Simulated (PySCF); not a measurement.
# C5H16N2Si2: what the fields show

```yaml
atoms:
  - { symbol: C, position_ang: [-4.0615, 0.1939, -0.6206] }
  - { symbol: C, position_ang: [-3.0888, -0.9366, -0.9195] }
  - { symbol: C, position_ang: [-1.6329, -0.5985, -0.6020] }
  - { symbol: C, position_ang: [-0.6441, -1.7235, -0.9768] }
  - { symbol: Si, position_ang: [0.9913, -1.3097, -0.1453] }
  - { symbol: N, position_ang: [1.8344, -0.1455, -1.1178] }
  - { symbol: C, position_ang: [2.8698, 0.7233, -0.6168] }
  - { symbol: N, position_ang: [0.3898, -0.5855, 1.3210] }
  - { symbol: Si, position_ang: [-1.2926, -0.1378, 1.2170] }
  - { symbol: H, position_ang: [-5.0930, -0.0772, -0.8924] }
  - { symbol: H, position_ang: [-4.0651, 0.4555, 0.4510] }
  - { symbol: H, position_ang: [-3.7972, 1.1067, -1.1786] }
  - { symbol: H, position_ang: [-3.3816, -1.8369, -0.3501] }
  - { symbol: H, position_ang: [-3.1673, -1.2197, -1.9848] }
  - { symbol: H, position_ang: [-1.3489, 0.3032, -1.1775] }
  - { symbol: H, position_ang: [-0.5762, -1.8509, -2.0711] }
  - { symbol: H, position_ang: [-0.9990, -2.6882, -0.5703] }
  - { symbol: H, position_ang: [1.8349, -2.5000, 0.2090] }
  - { symbol: H, position_ang: [1.8878, -0.3200, -2.1156] }
  - { symbol: H, position_ang: [2.6393, 0.9996, 0.4248] }
  - { symbol: H, position_ang: [3.8860, 0.2805, -0.6231] }
  - { symbol: H, position_ang: [2.9171, 1.6663, -1.1873] }
  - { symbol: H, position_ang: [0.9276, -0.5289, 2.1771] }
  - { symbol: H, position_ang: [-2.1597, -0.9229, 2.1605] }
  - { symbol: H, position_ang: [-1.5427, 1.3094, 1.5131] }
```

Geometry: PBE0-D3(BJ)/def2-SVP.

The calculation used PBE0/def2-SVPD, SCF density, gas phase in PySCF.

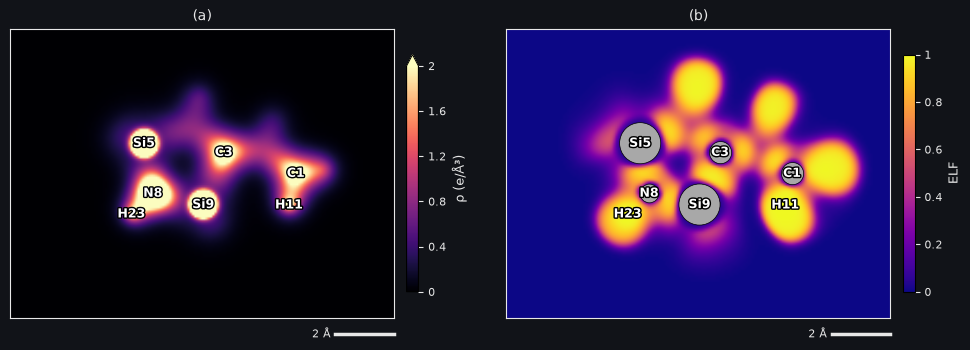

Figure 1. (a) total electron density; (b) ELF on the plane of atoms C3, Si9 and N8. Grey discs cover the atomic cores in the ELF map.

Q: Interpret the plot.

A: The plane passes through C, Si, N and H nuclei. Si–N (1.74 Å): ρ at the midpoint is about 1 e/Å³; the ELF peaks at about 0.90 between the atoms (a polar covalent bond). C–Si (1.91 Å): ρ at the midpoint is about 0.94 e/Å³; the ELF peaks at about 0.95 between the atoms, as expected for localised, covalent bonding. N–H (1.01 Å): the density is about 2.7 e/Å³ at the midpoint; the ELF climbs to about 1 towards the hydrogen, as it does in any bond to H; an ordinary covalent bond to hydrogen. C–H (1.10 Å): the density is about 1.9 e/Å³ at the midpoint; the ELF climbs to about 1 towards the hydrogen (a covalent bond by its length).

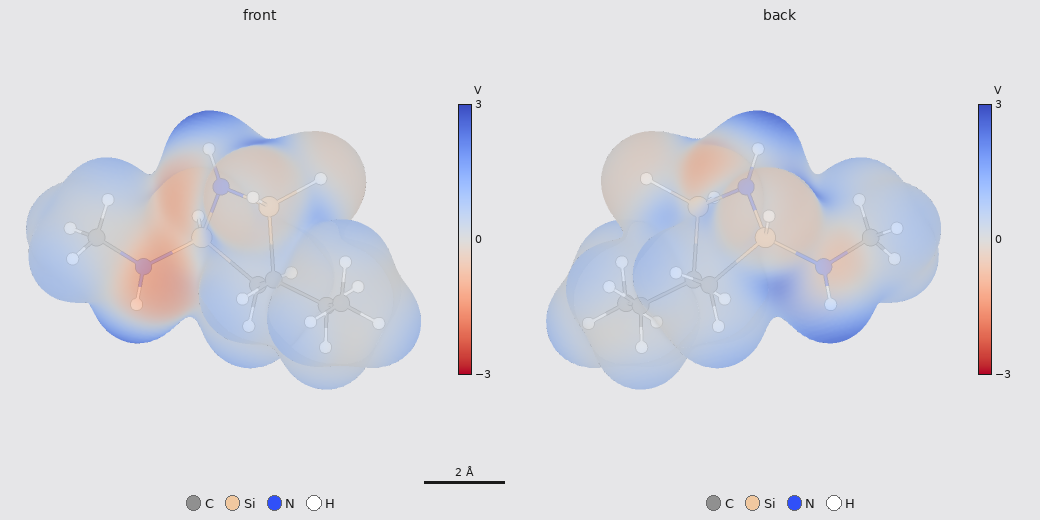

Figure 2. The electrostatic potential painted on the density surface at 0.004 e/bohr³, seen from the front and from behind; red is negative and blue positive.

Q: Where is the surface potential most negative and most positive?

A: The most negative region (about −1.2 V) lies over N6, the most positive (about +2.2 V) over H19 and H23. N6 is a likely acceptor of a hydrogen bond.

Q: How polar is the molecule by this calculation?

A: Its dipole moment is 1.07 D.

Time and hardware: the TDDFT PBE0/def2-SVPD run behind this (25 atoms in its input) needed 9.8 min of wall time on one thread of Arm Neoverse V2, with a peak memory of 1.4 GiB. The host was shared with other jobs, which can slow a run.
